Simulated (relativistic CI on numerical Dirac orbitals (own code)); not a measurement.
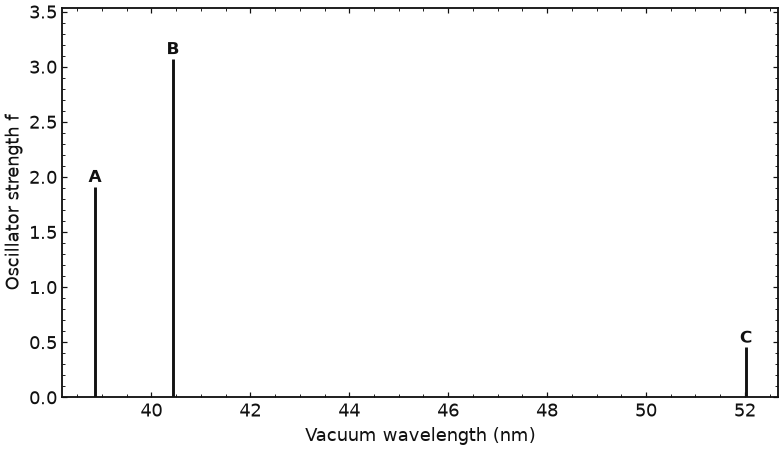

The plot shows absorption lines from the lowest level (oscillator strengths f) for Ra⁶⁺ (radium, Z = 88). The calculation used relativistic configuration interaction, KLI exchange-only orbitals, Breit term, model QED, unscaled Slater integrals.

Levels without a good LS label are named by their open jj subshells in square brackets.

> Which transitions are the lettered lines?

A: 6s² 6p 6d J = 1 (odd, mixed, level 15) ← 6s² 6p² [(6p₁/₂)²] J = 0, 38.86 nm, f = 1.9; B: 6s² 6p 6d J = 1 (odd, mixed, level 12) ← 6s² 6p² [(6p₁/₂)²] J = 0, 40.44 nm, f = 3.1; C: 6s 6p³ [6s 6p₃/₂] J = 1 ← 6s² 6p² [(6p₁/₂)²] J = 0, 52.02 nm, f = 0.45. The strongest, B, lies in the extreme ultraviolet region.

Limits of the model: configurations can be misplaced by up to about 7 % of their energy; only a limited list of configurations is included, so lower levels can be missing; not all moves of one electron into or out of the f shell are listed, so low levels are missing.

Cost: the run behind this took 0.24 s of wall time on one thread (processor not recorded).
